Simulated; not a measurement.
# Ga2S2 monolayer in a perpendicular field, part 2 of 2

What dipole does a perpendicular field induce in the Ga2S2 monolayer, and does the gap follow? A positive field points along +c.

Plane-wave DFT, PBE-D3(BJ), built-in PAW (set soft_1); PAW set soft_1.

So far. Step 2 (Relaxation): The lattice constant a goes from 3.588 to 3.591 Å.

## Step 3: Single point, field 0

A sawtooth potential applies the field, turning back in the middle of the vacuum. With the dipole correction the typed value is the field outside the slab. The induced dipole is small, so the SCF threshold is tight.

The cell differs from the one that the last finished run ended in (c 39.839 → 22.636 Å).

Input file input.yaml:

```yaml
crystal:
  lattice:
    - [3.591439389, 0.0, 0.0]
    - [-1.7957196945, 3.1102777471, 0.0]
    - [0.0, 0.0, 22.636319143]
  atoms:
    - { symbol: S, position: [0.3333333333, 0.6666666667, 0.3975911429] }
    - { symbol: Ga, position: [0.0, 0.0, 0.4458710061] }
    - { symbol: Ga, position: [0.0, 0.0, 0.5541289939] }
    - { symbol: S, position: [0.3333333333, 0.6666666667, 0.6024088571] }
kpoints:
  mp_grid: { grid: [18, 18, 1] }
  band_path:
    path: [[0, 0, 0], [0.5, 0, 0], [0.33333333, 0.33333333, 0], [0, 0, 0]]
    npoints: 16
hamiltonian:
  xc: pbe
  dispersion: d3bj
  pseudopotentials: { kind: paw, paw: { folder: soft_1 } }
scf:
  occupations: { method: fermi_dirac, width: 0.02585 }
  convergence: { dr2_threshold: 1.0e-10 }
efield:
  axis: 3
  dipole_correction: true
  ramp_position: 0.97
  ramp_width: 0.06
  amplitude: 0
output:
  dos: { projected: true, e_range: [-6, 5] }
  write_potential: true
  write_density: true
  volumetric_format: npy
  elf: true
```

Launch:

```sh
dft run input.yaml --threads 2 --pin off --max-ram 3072MiB --backend cpu --events-out ev --progress --plain --runs-dir out
```

Numbers of over 12 decimals in the logs are rounded to 6 here.

The log of the run:

```text
[...]
Crystal: 4 atoms, lattice volume = 252.856 Å³
Basis set: ecut = 420 eV, 4851 PW (Γ)
Bands: 23, of which v1, the nominal top of the filled ones, is band 19 counted from 1 (18 counted from 0)
Symmetry: 6 space group operations
k-points: 37 of 324 (time reversal used)
[...]
SCF iter   1: F=—  HF=-9374.079610 eV  |F-HF|=—  |Δ(HF+E_count)|=         —  Δρ=2.57e-2  dr2=1.92e0  ethr=3.10e-3  p=-0.000 e·Å  D=-4.35e-14 V/Å  ΔV_dip=0.00 eV  dr2_dipole=3.91e-8  V_vac-E_F(+/−)=5.76/5.76 eV  ⟨swp⟩=10.7  Hψ=5542  notcnv=0
efield: sawtooth ramp at fractional position 0.9700 (set: `efield.ramp_position`, or a place that a band, a saddle search or an elastic batch's reference lends), width 0.0600; the density the first Hamiltonian is built on has a dipole p = -0.000 e·Å; the dipole correction subtracts the counter field D = -4.35e-14 V/Å, which shifts the + side's vacuum level by +0.00 eV against the − side's; the planar-averaged density in the ramp window peaks in size at 6.5e-6 e/Å³
[...]
SCF iter   2: F=—  HF=-9373.785975 eV  |F-HF|=—  |Δ(HF+E_count)|=   2.94e-1  Δρ=1.47e-2  dr2=9.41e-1  ethr=3.10e-3  p=-0.000 e·Å  D=-1.18e-4 V/Å  ΔV_dip=0.00 eV  dr2_dipole=8.44e-7  V_vac-E_F(+/−)=5.62/5.62 eV  ⟨swp⟩=4.0  Hψ=2386  notcnv=0
[...]
SCF iter  14: F=-9373.636103 eV  HF=-9373.636103 eV  |F-HF|=1.64e-11  |Δ(HF+E_count)|=  3.82e-11  Δρ=6.42e-8  dr2=1.03e-11  ethr=1.00e-12  p=0.000 e·Å  D=3.85e-8 V/Å  ΔV_dip=-0.00 eV  dr2_dipole=6.39e-15  V_vac-E_F(+/−)=4.97/4.97 eV  ⟨swp⟩=1.4  Hψ=2168  notcnv=0
SCF 1 converged in 14 iterations: F = -9373.636103 eV  dr2 = 1.03e-11
[...]
NSCF: frozen V_eff on 49 k-points
efield: sawtooth ramp at fractional position 0.9700 (kept from the solve that this one continues, or follows in the run), width 0.0600; the density the first Hamiltonian is built on has a dipole p = 0.000 e·Å; the dipole correction subtracts the counter field D = 3.85e-8 V/Å, which shifts the + side's vacuum level by -0.00 eV against the − side's; the planar-averaged density in the ramp window peaks in size at 6.6e-6 e/Å³
WARN: The output density's exchange-correlation potential varies sharply where the density is thin. Do not read a vacuum level from v_tot or v_xc, or from such a field of the output density. On a cell that repeats whose density bears no net charge and no dipole along the vacuum's axis use v_es (v_loc + v_h of the components); under efield.dipole_correction with no amplitude use v_es + v_field, which holds any externa [...]
SCF converged after 14 iterations
Free energy (F): -9373.636103 eV
[...]
Internal energy: -9373.636103 eV  (E = F + TS)
E sigma→0 (E₀):  -9373.636103 eV
Fermi energy:    -0.921953 eV
Dipole field:    D = 0.000000 V/Å  (p = 0.000000 e·Å, saw-weighted, corrected)
Work function:   Φ+ = 4.9747 eV   Φ− = 4.9748 eV
Levels:          The Fermi level and band energies are counted from a zero that moves with the ramp; work functions are not
[...]
--- Band table (eV; the first three rows and the last of 37) ---
  k-point 0: bands = [... 15 lower, -3.0273, -2.9307, -2.9307, -2.3230, 0.3924, 1.4621, 3.1823, 3.1823]
  k-point 1: bands = [... 15 lower, -3.1645, -3.0786, -2.9760, -2.2822, 0.5907, 1.6566, 2.9997, 3.2446]
  k-point 2: bands = [... 15 lower, -3.6960, -3.2199, -3.1016, -2.2332, 1.0043, 1.9667, 2.7601, 3.4054]
  k-point 36: bands = [... 15 lower, -5.9369, -4.3939, -3.7656, -3.5643, 0.5333, 1.6792, 2.7825, 3.5849]
```

Run time: 24 s. Hardware: 2 threads of Arm Neoverse V1, shared host; peak memory 0.55 GiB; 47 s of CPU time.

Numbers from this step:

```yaml
gap_on_the_k_mesh: 2.543 eV
dipole_along_the_normal: 1.88e-7 e·Å
gap_along_the_path: 2.541 eV
smallest_direct_gap_along_the_path: 2.715 eV
ionisation_energy_upper_face: 6.267 eV
electron_affinity_upper_face: 3.726 eV
gap_the_smaller_of_path_and_mesh: 2.541 eV
```

Running mean over a fixed 2.7 Å (it still follows the layers) of the planar mean; the ramp of the sawtooth is left out. Electron's electrostatic potential energy less the Fermi level against z:

```csv
z (Å),electron's electrostatic potential energy less the Fermi level (eV)
3,4.97
4,4.97
5,4.97
6,4.94
7,4.31
8,0.189
9,-2.53
10,-2.85
11,-0.0990
12,-1.05
13,-3.35
14,-2.01
15,2.00
16,4.76
17,4.96
18,4.97
19,4.97
```

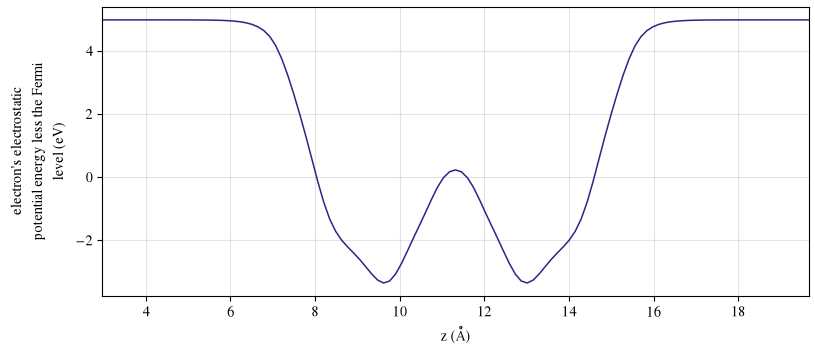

Electron's electrostatic potential energy less the Fermi level against z.

The density of states has structure finer than the step of the table below, so its rows give means over 0.5 eV, whole bins alone (the curve runs from -6 to 3.24 eV). Peaks (eV: height): -4.59: 6.26, -3.52: 9.15, -3.11: 8.07, -2.44: 4.01, -1.31: 6.92, 1.69: 4.12, 2.55: 5.56.

Table of density of states by energy, zero at the Fermi level of the run, which the smearing sets inside the gap; means over each step:

```csv
energy (eV),density of states (states/eV a cell)
-5.5,0.490
-5.0,1.09
-4.5,3.46
-4.0,1.95
-3.5,4.27
-3.0,4.21
-2.5,2.45
-2.0,1.46
-1.5,1.67
-1.0,0
-0.5,0
0.0,0
0.5,0
1.0,0.00245
1.5,2.13
2.0,2.56
2.5,2.96
```

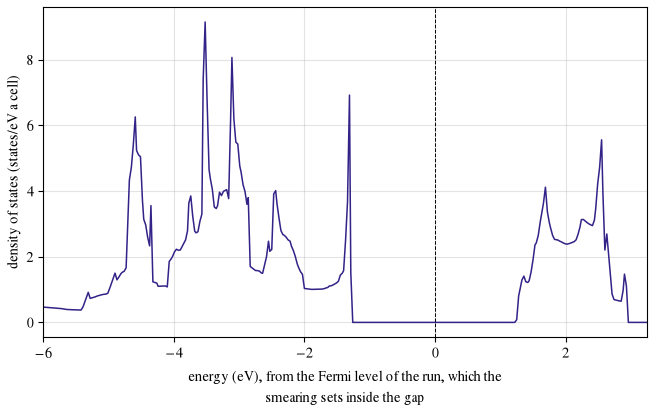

Density of states, plotted against energy.

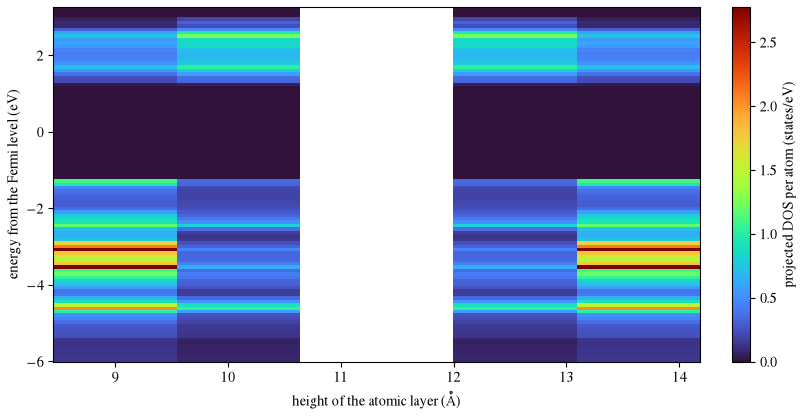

Projected DOS per atom over height of the atomic layer and energy from the Fermi level. Layers: S Ga Ga S from below.

Electronic bands along the path, in eV, zero at the Fermi level of the run, which the smearing sets inside the gap:

```csv
point,band 16,band 17,band 18,band 19,band 20,band 21,band 22,band 23
Γ,-2.11,-2.01,-2.01,-1.40,1.31,2.38,4.10,4.10
M,-3.40,-3.18,-3.11,-2.49,1.25,1.50,3.35,3.57
K,-5.01,-3.47,-2.84,-2.64,1.46,2.60,3.70,4.51
Γ,-2.11,-2.01,-2.01,-1.40,1.31,2.38,4.10,4.10
```

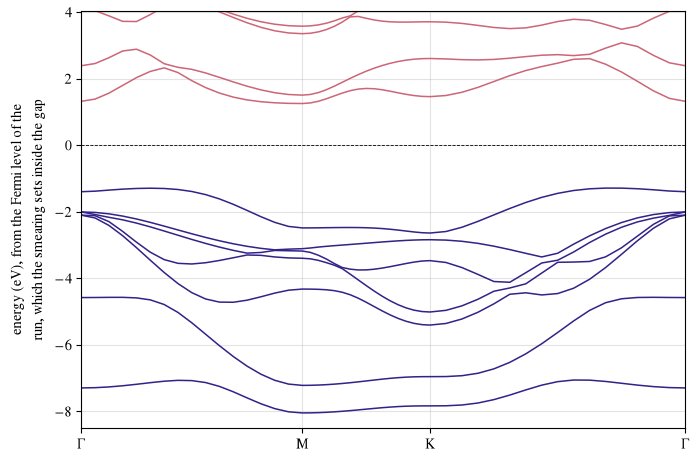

Electronic bands along the path; lines of filled and empty bands in two colours.

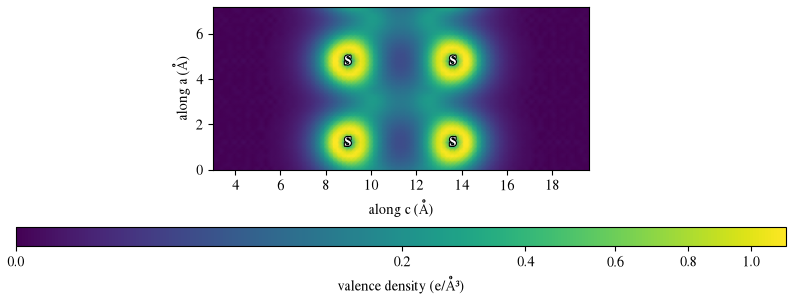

Valence density in the ca plane at fractional y = 0.667, with atoms of S within 0.2 Å of it. It is the smooth field of the valence electrons, not physical close to the nuclei. The colour scale is stretched toward low values. The far vacuum is left out of the map.

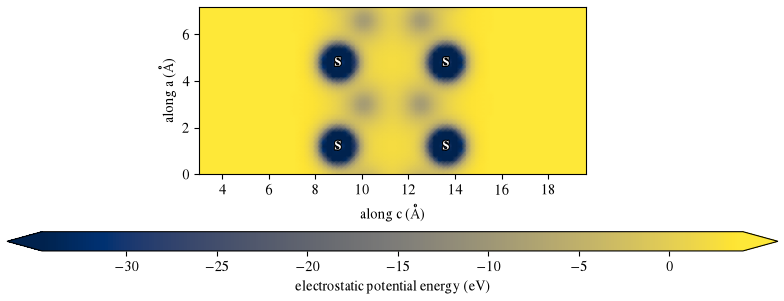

Electrostatic potential energy in the ca plane at fractional y = 0.667, with atoms of S within 0.2 Å of it. With pseudopotentials it is smooth inside the atoms' cores, unlike the true potential. The far vacuum is left out of the map.

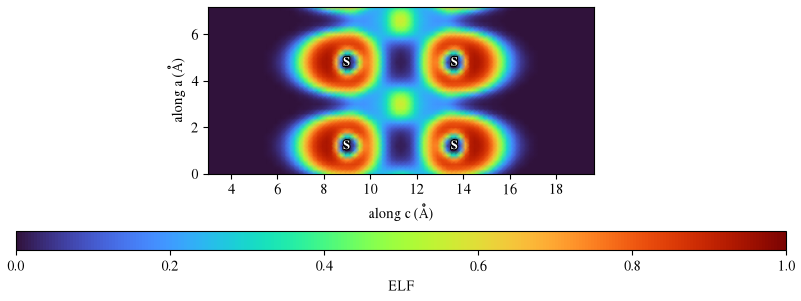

ELF in the ca plane at fractional y = 0.667, with atoms of S within 0.2 Å of it. It is the smooth field of the valence electrons, not physical close to the nuclei. The far vacuum is left out of the map.

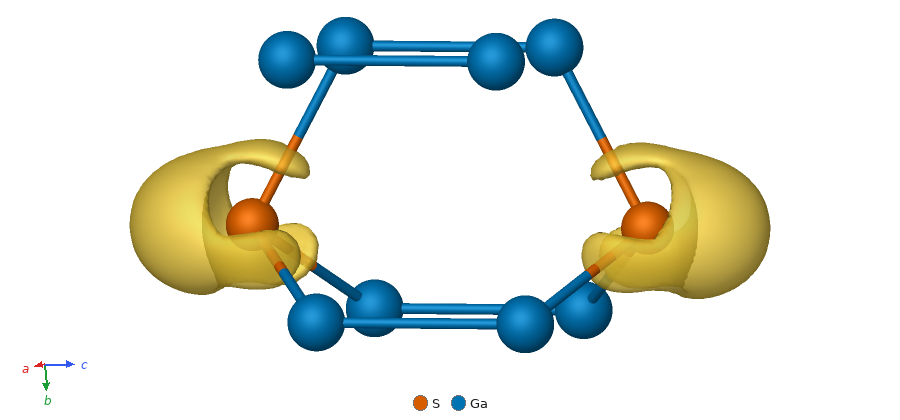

Surface of ELF = 0.85.

The gap is 2.54 eV, with the valence edge 6.27 eV and the conduction edge 3.73 eV under the upper vacuum level.

## Step 4: Atoms held, field 0.1 V/Å

input.yaml: that of step 3 with these lines changed.

```diff
@@ -25,7 +25,6 @@
   dipole_correction: true
-  ramp_position: 0.97
-  ramp_width: 0.06
-  amplitude: 0
+  ramp_position: 0.9448
+  ramp_width: 0.1104
+  amplitude: 0.1
 output:
-  dos: { projected: true, e_range: [-6, 5] }
   write_potential: true
@@ -33,2 +32 @@
   volumetric_format: npy
-  elf: true
```

The log of the run:

```text
[...]
Crystal: 4 atoms, lattice volume = 252.856 Å³
Basis set: ecut = 420 eV, 4851 PW (Γ)
Bands: 23, of which v1, the nominal top of the filled ones, is band 19 counted from 1 (18 counted from 0)
Symmetry: 6 space group operations
k-points: 37 of 324 (time reversal used)
[...]
--- Band table (eV; the first three rows and the last of 37) ---
  k-point 0: bands = [... 15 lower, -3.0317, -2.9271, -2.9271, -2.3234, 0.3915, 1.4619, 3.1816, 3.1816]
  k-point 1: bands = [... 15 lower, -3.1613, -3.0828, -2.9727, -2.2827, 0.5898, 1.6564, 2.9962, 3.2440]
  k-point 2: bands = [... 15 lower, -3.6933, -3.2235, -3.0988, -2.2336, 1.0033, 1.9664, 2.7577, 3.4048]
  k-point 36: bands = [... 15 lower, -5.9364, -4.3953, -3.7651, -3.5647, 0.5327, 1.6787, 2.7820, 3.5844]
[key lines of the parts left out:]
SCF converged after 13 iterations
Free energy (F): -9373.638055 eV
Fermi energy:    -0.922581 eV
Dipole field:    D = 0.027940 V/Å  (p = 0.039042 e·Å, saw-weighted, corrected)
```

Elapsed: 23 s, on 2 threads; peak memory 0.53 GiB; 46 s of CPU time.

The dipole is 0.0390 e·Å, and the gap 2.540 eV.

## Step 5: Atoms held, field -0.1 V/Å

input.yaml: that of step 4 with these lines changed.

```diff
@@ -27,3 +27,3 @@
   ramp_width: 0.1104
-  amplitude: 0.1
+  amplitude: -0.1
 output:
```

The log of the run:

```text
[...]
Crystal: 4 atoms, lattice volume = 252.856 Å³
Basis set: ecut = 420 eV, 4851 PW (Γ)
Bands: 23, of which v1, the nominal top of the filled ones, is band 19 counted from 1 (18 counted from 0)
Symmetry: 6 space group operations
k-points: 37 of 324 (time reversal used)
[...]
--- Band table (eV; the first three rows and the last of 37) ---
  k-point 0: bands = [... 15 lower, -3.0317, -2.9271, -2.9271, -2.3234, 0.3915, 1.4619, 3.1816, 3.1816]
  k-point 1: bands = [... 15 lower, -3.1613, -3.0828, -2.9727, -2.2827, 0.5898, 1.6564, 2.9962, 3.2440]
  k-point 2: bands = [... 15 lower, -3.6933, -3.2235, -3.0988, -2.2336, 1.0033, 1.9664, 2.7577, 3.4048]
  k-point 36: bands = [... 15 lower, -5.9364, -4.3953, -3.7651, -3.5647, 0.5327, 1.6787, 2.7820, 3.5844]
[key lines of the parts left out:]
SCF converged after 13 iterations
Free energy (F): -9373.638055 eV
Fermi energy:    -0.922580 eV
Dipole field:    D = -0.027940 V/Å  (p = -0.039043 e·Å, saw-weighted, corrected)
```

Wall time 23 s (2 threads); peak memory 0.53 GiB; 46 s of CPU time.

The dipole is -0.0390 e·Å, and the gap 2.540 eV.

## Step 6: Response, atoms held

This step: plane-wave DFT, PBE-D3(BJ), built-in PAW (set soft_1); response to a field along the normal, atoms held; PAW set soft_1.

The dipoles give the slope, and the difference of two potentials shows where the field is screened.

This step gave:

```yaml
equivalent_conductor_thickness_p_eps_0ae: 6.325 Å
distance_between_the_outer_atoms: 4.636 Å
```

The dipole of the cell by applied field:

```csv
applied field (V/Å),dipole of the cell (e·Å)
-0.1000,-0.0390
0.0000,1.9e-7
0.1000,0.0390
```

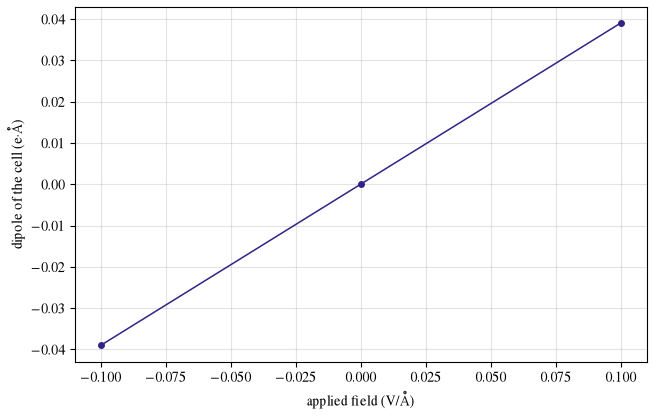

Dipole of the cell against applied field.

Local field over the applied field, running mean. From the potentials at -0.1 and 0.1 V/Å; running mean over 2.5 Å. Local field over applied field against z:

```csv
z (Å),local field over applied field
5,0.997
6,0.972
7,0.827
8,0.497
9,0.182
10,0.0892
11,0.117
12,0.0972
13,0.102
14,0.277
15,0.627
16,0.905
17,0.987
18,0.999
```

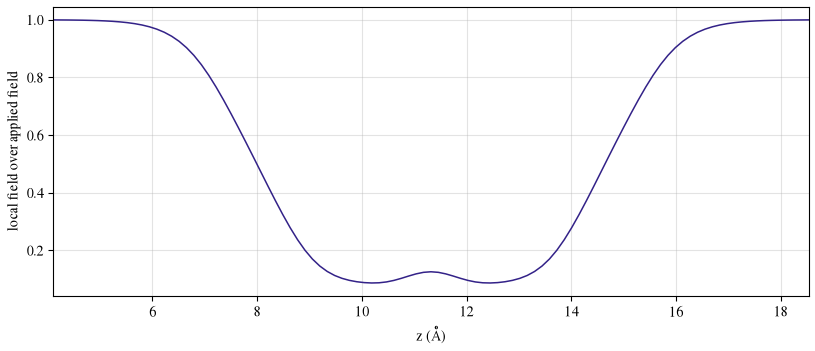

Local field over applied field, plotted against z.

The induced electron density oscillates, so the rows of the table below give means over windows of 1 Å about each position, cut where the curve ends. Its maxima inside the range that stand out by 2 % of the span (Å: e/Å³ per V/Å): 8.1: 0.00363, 10.9: 8.9e-4, 12.4: 0.00150. Its minima: 10.2: -0.00150, 11.7: -8.9e-4, 14.6: -0.00363.

Electrons, planar mean, per unit field. The induced electron density by z; means over each step:

```csv
z (Å),induced electron density (e/Å³ per V/Å)
5,1.6e-5
6,1.5e-4
7,0.00108
8,0.00310
9,0.00107
10,-7.9e-4
11,3.8e-4
12,-4.4e-5
13,2.2e-4
14,-0.00196
15,-0.00260
16,-5.5e-4
17,-6.9e-5
18,-7.0e-6
```

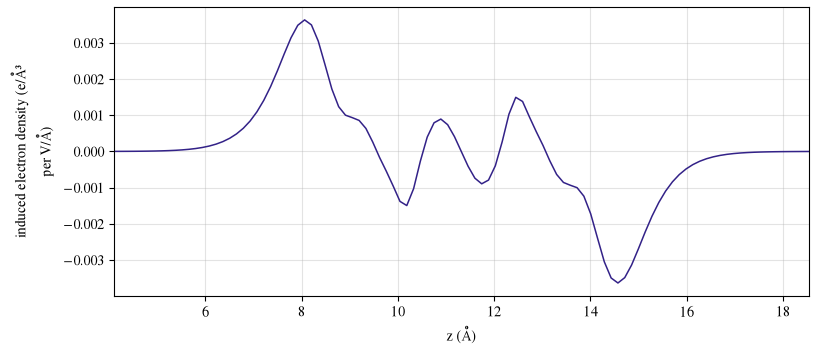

Induced electron density, plotted against z.

The smaller of the gaps on the path and on the k-mesh, counted as 0 under 0.03 eV. The gap stays at 2.54 eV for applied field from -0.1 to 0.1 V/Å.

By hand: between -0.1 and 0.1 V/Å the dipole changes by 0.07809 e·Å, a slope of 0.3904 e·Å²/V. A perfect conductor of thickness t has p = ε₀AEt, so t = 180.95 × 0.3904 / 11.170 = 6.32 Å (e/ε₀ = 180.95 V·Å, A in Å²).

The induced dipole is that of a conductor 6.32 Å thick.

## Step 7: Outcome

```json
{
 "gap without field": "2.54 eV",
 "ionisation energy, upper face": "6.27 eV",
 "electron affinity, upper face": "3.73 eV",
 "equivalent conductor thickness, atoms held": "6.32 Å"
}
```

The induced dipole equals that of a perfect conductor 6.32 Å thick, while the outer atoms lie 4.64 Å apart; an out-of-plane ε follows only once a thickness t is chosen, by 1 − 1/ε = 6.32 Å / t. The gap stays within 0.01 eV of 2.54 eV over the fields run, up to 0.1 V/Å in size. Semilocal functionals give gaps that are too small, and excitons are not included. Spin-orbit coupling is left out.

[Logs are printed without paths, hosts, clocks, repeated set-up lines and the standing remarks that a program may print on its own settings, such as how far it seeks lower states.]

[Hosts, paths, dates, database ids (printed as entryN), source tags and the programs' standing remarks are cut or masked in the printed files.]

[Maps of the electrostatic potential energy from the program leave out the sawtooth potential of an applied field or a dipole correction, so their vacuum need not be flat; planar profiles and work functions include it.]
